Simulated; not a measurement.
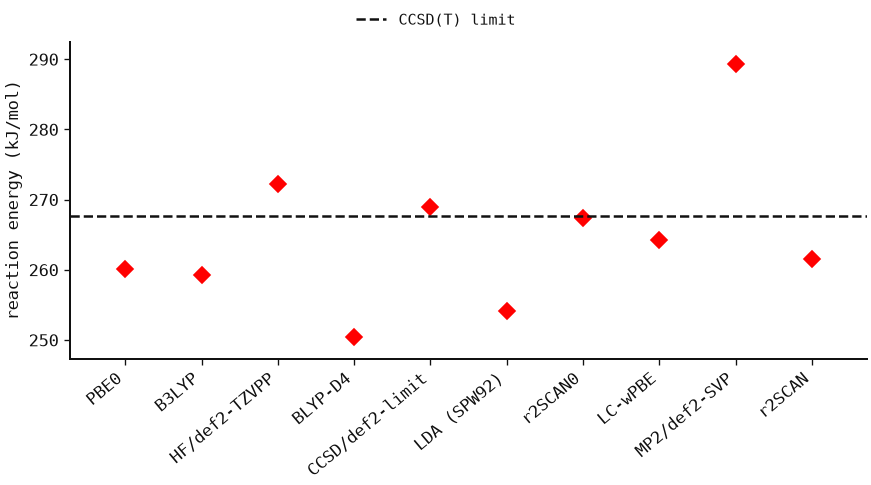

Electronic reaction energy of CH₆BFSi (FBC[SiH3]) → CH₆BFSi (BC(F)[SiH3]) (SMILES in brackets) at several levels (functionals in def2-TZVPP unless a basis is named), isolated molecules at PBE0-D4 triple-zeta geometries, minima by their frequencies, no zero-point or thermal terms. The line is frozen-core CCSD(T) at the basis limit (MP2 extrapolated from triple and quadruple zeta, plus CCSD(T) less MP2 in a smaller set). No dispersion term is added to PBE0, B3LYP, r2SCAN0, LC-wPBE and r2SCAN. The distance of MP2/def2-SVP to the limit includes basis error.

**What range do the values span, the line included?**

From 250.4 kJ/mol (BLYP-D4) to 289.4 kJ/mol (MP2/def2-SVP).

**What do zero-point energy and temperature add?**

Zero-point change −7.3 kJ/mol; at 298.15 K and 1 bar the CCSD(T) limit plus thermal terms gives an enthalpy of reaction of 260.8 and a free energy of 261.1 kJ/mol (harmonic PBE0-D4 modes, ideal gas).

Note: one conformer of each flexible molecule.
